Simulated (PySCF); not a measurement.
## BSiH$_{3}$F$_{2}$: single-point calculation

BSiH$_{3}$F$_{2}$, computed with RKS PBE-D4/def2-TZVPP, density fitting (PySCF 2.14.0).

The geometry comes from this level: PBE0-D4/def2-TZVP.

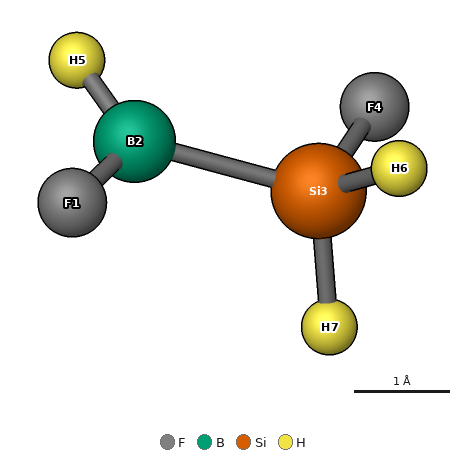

**Figure 1.** The structure as given in the input (ball-and-stick view, seen at a tilt; atoms are numbered from 1 in the order of the input). Bond lengths as drawn: B–F 1.32 Å, B–H 1.20 Å, B–Si 2.04 Å, F–Si 1.61 Å and H–Si 1.49 Å.

Key numbers:

```csv
quantity,value
outcome,converged
total energy,−14031.2706 eV
dispersion energy,−0.1012 eV
hardware,"2 threads of AMD EPYC, 23 GiB of memory available, shared host"
wall time,9.8 s (CPU time 18 s)
peak memory,0.61 GiB
```

Input file:
```python
import json, numpy as np
from pyscf import gto, scf, dft, mp, cc
EV, BOHR = 27.211386245988, 0.529177210903
mol = gto.M(atom="""
F 0.269446 1.829780 0.866280
B -0.248428 1.036963 -0.056054
Si 0.236111 -0.941401 -0.000740
F -0.518050 -1.716815 -1.188071
H -0.971897 1.552245 -0.864752
H 1.699320 -1.142750 -0.180726
H -0.176266 -1.564328 1.285981
""", basis="def2-tzvpp", charge=0, spin=0, max_memory=4335, verbose=0)
def mean_field(mol, dm=None):
    mf = dft.RKS(mol, xc="pbe").density_fit()
    mf.conv_tol = 1e-9; mf.grids.level = 4
    mf.kernel(dm0=dm)
    if not mf.converged: mf = mf.newton().run(mf.mo_coeff, mf.mo_occ)
    assert mf.converged
    return mf
def d4(mol):
    from pyscf.dispersion.dftd4 import DFTD4Dispersion
    real = gto.M(atom=[(mol.atom_pure_symbol(i), mol.atom_coord(i)) for i in range(7)], unit='B', charge=mol.charge, spin=None, basis='def2-svp', verbose=0)
    r = DFTD4Dispersion(real, xc="pbe", atm=True).get_dispersion(grad=True); return r["energy"], r["gradient"]
def energy_and_gradient(mol, dm=None):
    mf = mean_field(mol, dm); e, g = d4(mol)
    return mf, (mf.e_tot + e) * EV, (mf.nuc_grad_method().kernel()[:7] + g) * EV / BOHR
out = {}
mf = mean_field(mol); e = d4(mol)[0]
out.update(energy=(mf.e_tot + e) * EV, converged=True, dispersion=e * EV)
out['s2'] = mf.spin_square()[0]; out['nelec'] = mol.nelec
print(f"Total energy {out['energy']:.6f} eV, <S^2> {out['s2']:.4f}")
json.dump(out, open("out.json", "w"), default=float)
```

Launched with:
```bash
OMP_NUM_THREADS=2 python run.py
```

Log:
```
Total energy -14031.270574 eV, <S^2> 0.0000
```
